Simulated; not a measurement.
# Run report: C$_{2}$H$_{5}$Si, geometry relaxation

C$_{2}$H$_{5}$Si, multiplicity 2, SMILES C=C[SiH2], computed with HF/6-31G*, UHF.

The geometry comes from this level: PBE0-D4/def2-TZVP. Figures and captions count atoms from 1; the log counts them from 0 in places.

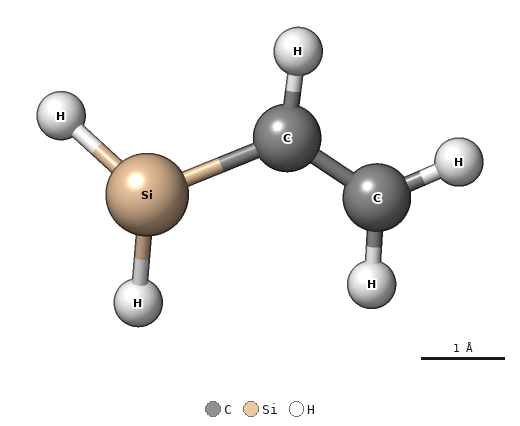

*The structure as given in the input (ball-and-stick view, seen at a tilt).*

### Input
```yaml
basis:
  gaussian:
    orbitals: "6-31G*"
crystal:
  periodic: [false, false, false]
  atoms:
    - {symbol: C, position_ang: [-0.408600, 0.930200, -0.877900]}
    - {symbol: C, position_ang: [-0.357700, 0.348900, 0.326600]}
    - {symbol: Si, position_ang: [0.886400, -0.913500, 0.807600]}
    - {symbol: H, position_ang: [0.266200, 0.644900, -1.679900]}
    - {symbol: H, position_ang: [-1.129000, 1.708400, -1.111700]}
    - {symbol: H, position_ang: [-1.056700, 0.689200, 1.089200]}
    - {symbol: H, position_ang: [1.531500, -1.544100, -0.375100]}
    - {symbol: H, position_ang: [0.360000, -1.921200, 1.765400]}
magnetization:
  spin_polarized: true
  initial_magnetization: 1
hamiltonian:
  xc: hf
relax:
  f_tol: 0.002
output: {orbitals: {seedname: orbitals}}
```

Machine: 1 thread of AMD EPYC (Zen 5), 16 GiB of memory available, shared host.

Launch command:
```bash
dft run in.yaml --threads 1 --pin off --max-ram 3480MiB --events-out events.jsonl --progress --plain --runs-dir runs
```

### What the program printed
```
The last accepted step is kept in runs//last_step.txt (removed where the run ends without a failure and the disk answers)
Functional definition: HF
  name "HF"
  exchange = exact_x
  correlation = 0
673 factors; integrals over basis functions are off by at most 4.9e-4 eV
mean field evaluation 1: about -9997.7752 eV, gradient 1.6e1 eV
mean field evaluation 2: about -9997.8283 eV, gradient 1.6e1 eV
mean field evaluation 4: about -9999.9251 eV, gradient 2.4e0 eV
mean field evaluation 8: about -10000.0534 eV, gradient 4.6e-1 eV
mean field evaluation 16: about -10000.0864 eV, gradient 2.5e-5 eV
mean field -10000.08639775 eV, -367.4963968153 hartree, gradient 4.5e-5 eV, S^2 0.920535; 0 other end points of the search recorded, 0 dependent functions left out
the calculation of the forces begins
reference -10000.08639775 eV, -367.4963968153 hartree; 16, 15 occupied and 43, 44 virtual orbitals, 673 factors
relax step   1: F+E_penalty+E_count = -10000.08639775 eV  Δ(F+E_penalty+E_count) = +0.000e0 eV  max|allowed force component| = 8.764e-1 eV/Å  Δτ_max = 0.0000 Å  (50 SCF iters, accepted)
these checks for a lower state are left out or cut short: starts, cluster_reference, orbital_swaps, neighbouring_geometries, increment
673 factors; integrals over basis functions are off by at most 4.8e-4 eV
mean field -10000.09952059 eV, -367.4968790708 hartree, gradient 2.1e-5 eV, S^2 0.936110; 0 other end points of the search recorded, 0 dependent functions left out
the calculation of the forces begins
reference -10000.09952059 eV, -367.4968790708 hartree; 16, 15 occupied and 43, 44 virtual orbitals, 673 factors
relax step   2: F+E_penalty+E_count = -10000.09952059 eV  Δ(F+E_penalty+E_count) = -1.312e-2 eV  max|allowed force component| = 2.602e-1 eV/Å  Δτ_max = 0.0242 Å  (46 SCF iters, accepted)
these checks for a lower state are left out or cut short: starts, cluster_reference, orbital_swaps, neighbouring_geometries, increment
673 factors; integrals over basis functions are off by at most 4.8e-4 eV
mean field -10000.10178226 eV, -367.4969621858 hartree, gradient 3.3e-5 eV, S^2 0.943341; 0 other end points of the search recorded, 0 dependent functions left out
the calculation of the forces begins
reference -10000.10178226 eV, -367.4969621858 hartree; 16, 15 occupied and 43, 44 virtual orbitals, 673 factors
relax step   3: F+E_penalty+E_count = -10000.10178226 eV  Δ(F+E_penalty+E_count) = -2.262e-3 eV  max|allowed force component| = 4.818e-2 eV/Å  Δτ_max = 0.0193 Å  (35 SCF iters, accepted)
these checks for a lower state are left out or cut short: starts, cluster_reference, orbital_swaps, neighbouring_geometries, increment
673 factors; integrals over basis functions are off by at most 4.8e-4 eV
mean field evaluation 32: about -10000.1013 eV, gradient 3.4e-1 eV
mean field -10000.10220014 eV, -367.4969775423 hartree, gradient 2.1e-5 eV, S^2 0.943449; 0 other end points of the search recorded, 0 dependent functions left out
the calculation of the forces begins
reference -10000.10220014 eV, -367.4969775423 hartree; 16, 15 occupied and 43, 44 virtual orbitals, 673 factors
relax step   4: F+E_penalty+E_count = -10000.10220014 eV  Δ(F+E_penalty+E_count) = -4.179e-4 eV  max|allowed force component| = 3.342e-2 eV/Å  Δτ_max = 0.0081 Å  (34 SCF iters, accepted)
these checks for a lower state are left out or cut short: starts, cluster_reference, orbital_swaps, neighbouring_geometries, increment
673 factors; integrals over basis functions are off by at most 4.8e-4 eV
mean field -10000.10230684 eV, -367.4969814635 hartree, gradient 1.7e-5 eV, S^2 0.944363; 0 other end points of the search recorded, 0 dependent functions left out
the calculation of the forces begins
reference -10000.10230684 eV, -367.4969814635 hartree; 16, 15 occupied and 43, 44 virtual orbitals, 673 factors
relax step   5: F+E_penalty+E_count = -10000.10230684 eV  Δ(F+E_penalty+E_count) = -1.067e-4 eV  max|allowed force component| = 2.582e-2 eV/Å  Δτ_max = 0.0166 Å  (36 SCF iters, accepted)
these checks for a lower state are left out or cut short: starts, cluster_reference, orbital_swaps, neighbouring_geometries, increment
673 factors; integrals over basis functions are off by at most 4.8e-4 eV
mean field -10000.10242831 eV, -367.4969859276 hartree, gradient 1.7e-5 eV, S^2 0.944156; 0 other end points of the search recorded, 0 dependent functions left out
the calculation of the forces begins
reference -10000.10242831 eV, -367.4969859276 hartree; 16, 15 occupied and 43, 44 virtual orbitals, 673 factors
relax step   6: F+E_penalty+E_count = -10000.10242831 eV  Δ(F+E_penalty+E_count) = -1.215e-4 eV  max|allowed force component| = 5.213e-3 eV/Å  Δτ_max = 0.0069 Å  (33 SCF iters, accepted)
these checks for a lower state are left out or cut short: starts, cluster_reference, orbital_swaps, neighbouring_geometries, increment
673 factors; integrals over basis functions are off by at most 4.8e-4 eV
mean field -10000.10243713 eV, -367.4969862517 hartree, gradient 6.1e-5 eV, S^2 0.944348; 0 other end points of the search recorded, 0 dependent functions left out
the calculation of the forces begins
reference -10000.10243713 eV, -367.4969862517 hartree; 16, 15 occupied and 43, 44 virtual orbitals, 673 factors
relax step   7: F+E_penalty+E_count = -10000.10243713 eV  Δ(F+E_penalty+E_count) = -8.819e-6 eV  max|allowed force component| = 3.684e-3 eV/Å  Δτ_max = 0.0023 Å  (29 SCF iters, accepted)
these checks for a lower state are left out or cut short: starts, cluster_reference, orbital_swaps, neighbouring_geometries, increment
673 factors; integrals over basis functions are off by at most 4.9e-4 eV
mean field -10000.10243473 eV, -367.4969861636 hartree, gradient 7.2e-5 eV, S^2 0.944493; 0 other end points of the search recorded, 0 dependent functions left out
the calculation of the forces begins
reference -10000.10243473 eV, -367.4969861636 hartree; 16, 15 occupied and 43, 44 virtual orbitals, 673 factors
relax step   8: F+E_penalty+E_count = -10000.10243473 eV  Δ(F+E_penalty+E_count) = +2.397e-6 eV  max|allowed force component| = 7.632e-3 eV/Å  Δτ_max = 0.0023 Å  (29 SCF iters, rejected (line search))
these checks for a lower state are left out or cut short: starts, cluster_reference, orbital_swaps, neighbouring_geometries, increment
673 factors; integrals over basis functions are off by at most 4.8e-4 eV
mean field -10000.10243991 eV, -367.4969863538 hartree, gradient 3.5e-5 eV, S^2 0.944420; 0 other end points of the search recorded, 0 dependent functions left out
the calculation of the forces begins
reference -10000.10243991 eV, -367.4969863538 hartree; 16, 15 occupied and 43, 44 virtual orbitals, 673 factors
relax step   9: F+E_penalty+E_count = -10000.10243991 eV  Δ(F+E_penalty+E_count) = -2.778e-6 eV  max|allowed force component| = 1.915e-3 eV/Å  Δτ_max = 0.0011 Å  (29 SCF iters, accepted)
673 factors; integrals over basis functions are off by at most 4.8e-4 eV
mean field evaluation 64: about -9997.8328 eV, gradient 1.6e1 eV
```

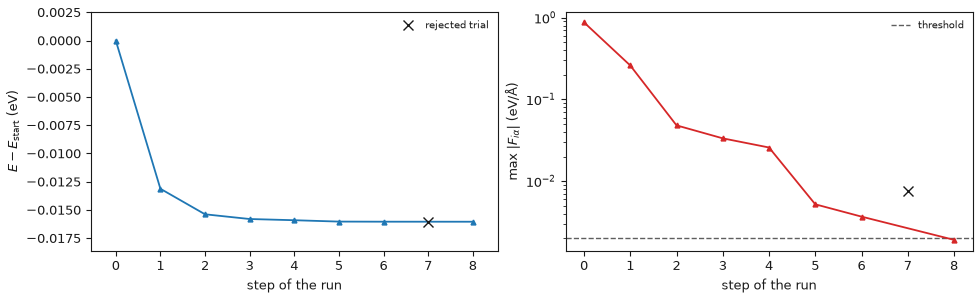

*Progress of the relaxation, step by step (the first geometry is step 0 here and step 1 in the log).*

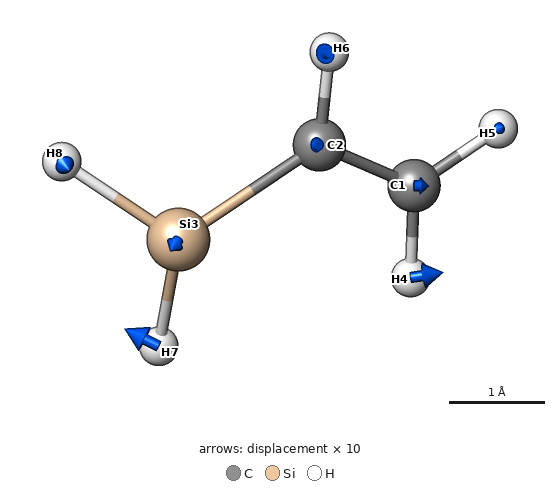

*The starting structure with the displacements as blue arrows, magnified 10 times (ball-and-stick view, seen at a tilt). The two geometries are laid on each other by the best rigid fit.*

The energy falls by 0.016 eV in 8 geometry steps. Largest force component: 0.88 eV/Å at the start, 0.0019 eV/Å at the end. The line search rejected the trial step at point 7 (counted from 0) and went back. The atom that moves furthest after the best rigid fit is H7 (0.041 Å). Largest moves by element: H 0.041 Å, Si 0.018 Å, C 0.017 Å. Distances before and after: C1–C2 1.338 → 1.352 Å, C2–Si3 1.837 → 1.849 Å, Si3–H7 1.487 → 1.477 Å, C1–H4 1.086 → 1.077 Å. (Atoms are counted from 1 in the order of the input.)

```
mean field -10000.10243991 eV, -367.4969863538 hartree, gradient 3.5e-5 eV, S^2 0.944420; 1 other end points of the search recorded, 0 dependent functions left out
the calculation of the forces begins
reference -10000.10243991 eV, -367.4969863538 hartree; 16, 15 occupied and 43, 44 virtual orbitals, 673 factors
Total energy: -10000.10243991 eV, -367.4969863538 hartree
Atom 0 at    -0.411422     0.943857    -0.886890 Å, force     0.000206     0.000173    -0.000836 eV/Å
Atom 1 at    -0.361369     0.337475     0.320958 Å, force    -0.000176    -0.000931     0.001915 eV/Å
Atom 2 at     0.902716    -0.918581     0.813416 Å, force     0.000711     0.000569    -0.000953 eV/Å
Atom 3 at     0.259436     0.679473    -1.686395 Å, force     0.000238     0.000286    -0.000030 eV/Å
Atom 4 at    -1.129003     1.715519    -1.107991 Å, force     0.000020     0.000243    -0.000278 eV/Å
Atom 5 at    -1.060760     0.670339     1.073549 Å, force    -0.000753     0.000314    -0.000211 eV/Å
Atom 6 at     1.517451    -1.578009    -0.356221 Å, force    -0.000102    -0.000345    -0.000499 eV/Å
Atom 7 at     0.375051    -1.907272     1.773774 Å, force    -0.000144    -0.000310     0.000892 eV/Å
Dipole moment:    -0.074260     0.123012    -0.052857 e Å
```

### Trajectory as extended XYZ (Å, eV, eV/Å), 9 frames, from step=1 to step=9
```
8
Properties=species:S:1:pos:R:3:forces:R:3 step=1 energy=-10000.08640
C    -0.4086    0.9302   -0.8779   -0.0684   0.4621  -0.8764
C    -0.3577    0.3489    0.3266   -0.3725  -0.0982   0.7363
Si    0.8864   -0.9135    0.8076    0.3061  -0.3551   0.1217
H     0.2662    0.6449   -1.6799   -0.2463   0.1241   0.2338
H    -1.1290    1.7084   -1.1117    0.2528  -0.2323   0.0383
H    -1.0567    0.6892    1.0892    0.2022  -0.0773  -0.2509
H     1.5315   -1.5441   -0.3751   -0.1311   0.0507   0.1734
H     0.3600   -1.9212    1.7654    0.0573   0.1261  -0.1762
8
Properties=species:S:1:pos:R:3:forces:R:3 step=2 energy=-10000.09952
C    -0.4140    0.9329   -0.8846   -0.0105   0.1544  -0.2564
C    -0.3687    0.3336    0.3219   -0.0335   0.0604   0.2602
Si    0.9027   -0.9068    0.8202    0.0068  -0.1912  -0.0378
H     0.2524    0.6544   -1.6859   -0.0465   0.0198   0.0559
H    -1.1156    1.7213   -1.1085    0.0254  -0.0818   0.0133
H    -1.0553    0.6819    1.0822    0.0152  -0.0252  -0.0809
H     1.5218   -1.5554   -0.3560    0.0165   0.0276   0.0298
H     0.3688   -1.9192    1.7550    0.0268   0.0360   0.0158
8
Properties=species:S:1:pos:R:3:forces:R:3 step=3 energy=-10000.10178
C    -0.4087    0.9443   -0.8844   -0.0482  -0.0364  -0.0208
C    -0.3574    0.3458    0.3271   -0.0097  -0.0282  -0.0005
Si    0.9020   -0.9167    0.8187    0.0091  -0.0010  -0.0213
H     0.2530    0.6662   -1.6863    0.0396   0.0112   0.0024
H    -1.1296    1.7100   -1.1154    0.0081   0.0139   0.0303
H    -1.0575    0.6789    1.0788    0.0068   0.0223  -0.0001
H     1.5210   -1.5653   -0.3547    0.0068   0.0057  -0.0049
H     0.3693   -1.9203    1.7603   -0.0124   0.0124   0.0150
8
Properties=species:S:1:pos:R:3:forces:R:3 step=4 energy=-10000.10220
C    -0.4141    0.9387   -0.8870    0.0249   0.0334   0.0068
C    -0.3603    0.3421    0.3254   -0.0021  -0.0251  -0.0052
Si    0.9010   -0.9184    0.8166    0.0031   0.0135  -0.0080
H     0.2571    0.6709   -1.6849   -0.0039  -0.0178  -0.0061
H    -1.1281    1.7124   -1.1130   -0.0087  -0.0067   0.0133
H    -1.0557    0.6806    1.0791   -0.0073   0.0005  -0.0049
H     1.5226   -1.5661   -0.3561   -0.0026  -0.0021   0.0008
H     0.3695   -1.9174    1.7641   -0.0035   0.0043   0.0034
8
Properties=species:S:1:pos:R:3:forces:R:3 step=5 energy=-10000.10231
C    -0.4113    0.9444   -0.8866   -0.0114  -0.0048   0.0033
C    -0.3590    0.3374    0.3208    0.0051   0.0028  -0.0183
Si    0.9046   -0.9190    0.8124   -0.0075   0.0187   0.0081
H     0.2572    0.6800   -1.6879    0.0053   0.0060   0.0003
H    -1.1310    1.7146   -1.1055    0.0023   0.0034  -0.0068
H    -1.0588    0.6682    1.0737    0.0016   0.0033   0.0060
H     1.5217   -1.5801   -0.3545   -0.0017  -0.0036  -0.0078
H     0.3686   -1.9027    1.7717    0.0064  -0.0258   0.0151
8
Properties=species:S:1:pos:R:3:forces:R:3 step=6 energy=-10000.10243
C    -0.4116    0.9434   -0.8868   -0.0018   0.0010  -0.0039
C    -0.3607    0.3381    0.3214    0.0008  -0.0028   0.0034
Si    0.9027   -0.9186    0.8140    0.0011   0.0052  -0.0027
H     0.2580    0.6778   -1.6869    0.0017   0.0007   0.0004
H    -1.1293    1.7150   -1.1080    0.0005   0.0008   0.0003
H    -1.0592    0.6716    1.0744   -0.0022   0.0015  -0.0002
H     1.5195   -1.5762   -0.3554    0.0002  -0.0018  -0.0024
H     0.3726   -1.9084    1.7716   -0.0004  -0.0046   0.0052
8
Properties=species:S:1:pos:R:3:forces:R:3 step=7 energy=-10000.10244
C    -0.4115    0.9437   -0.8870    0.0002   0.0003  -0.0013
C    -0.3611    0.3377    0.3210   -0.0007  -0.0017   0.0037
Si    0.9027   -0.9186    0.8137    0.0014   0.0017  -0.0025
H     0.2589    0.6790   -1.6867    0.0005   0.0003   0.0001
H    -1.1291    1.7154   -1.1079    0.0002   0.0004  -0.0005
H    -1.0602    0.6708    1.0738   -0.0012   0.0007  -0.0005
H     1.5182   -1.5774   -0.3558    0.0001  -0.0008  -0.0009
H     0.3743   -1.9078    1.7731   -0.0005  -0.0008   0.0018
8
Properties=species:S:1:pos:R:3:forces:R:3 step=8 energy=-10000.10244 accepted=F
C    -0.4113    0.9439   -0.8866    0.0035  -0.0012  -0.0053
C    -0.3615    0.3371    0.3211   -0.0057   0.0076  -0.0048
Si    0.9030   -0.9187    0.8130   -0.0019   0.0003   0.0043
H     0.2598    0.6800   -1.6860    0.0006   0.0000   0.0000
H    -1.1288    1.7156   -1.1078   -0.0002  -0.0009   0.0017
H    -1.0617    0.6704    1.0727    0.0033  -0.0053   0.0054
H     1.5169   -1.5788   -0.3566   -0.0003   0.0000  -0.0016
H     0.3759   -1.9068    1.7744    0.0007  -0.0006   0.0003
8
Properties=species:S:1:pos:R:3:forces:R:3 step=9 energy=-10000.10244
C    -0.4114    0.9439   -0.8869    0.0002   0.0002  -0.0008
C    -0.3614    0.3375    0.3210   -0.0002  -0.0009   0.0019
Si    0.9027   -0.9186    0.8134    0.0007   0.0006  -0.0010
H     0.2594    0.6795   -1.6864    0.0002   0.0003   0.0000
H    -1.1290    1.7155   -1.1080    0.0000   0.0002  -0.0003
H    -1.0608    0.6703    1.0735   -0.0008   0.0003  -0.0002
H     1.5175   -1.5780   -0.3562   -0.0001  -0.0003  -0.0005
H     0.3751   -1.9073    1.7738   -0.0001  -0.0003   0.0009
```

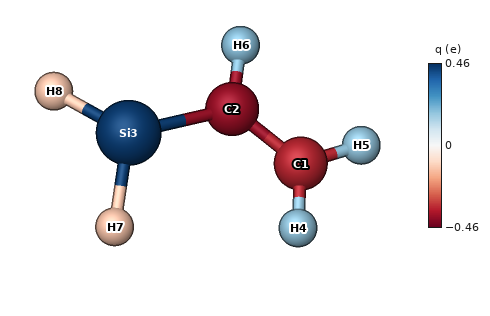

*Mulliken charges, as the colour of each atom (ball-and-stick view, seen at a tilt; atoms are numbered from 1 in the order of the input; Mulliken charges depend strongly on the basis).*

By element: C −0.39 to −0.35, Si +0.44 and H −0.13 to +0.19 e.

### Results in brief

```tsv
quantity	value
outcome	converged
total energy	−367.496986 hartree
basis functions	59
largest force	0.002 eV/Å
⟨S²⟩	0.944
SCF solution under orbital rotations	stable
HOMO (either spin)	−8.39 eV
LUMO (either spin)	1.67 eV
dipole moment	0.74 D
wall time	3.9 s
peak memory	0.13 GiB
```

⟨S²⟩ is 0.94 against 0.75 for a pure state: the solution is spin-contaminated.
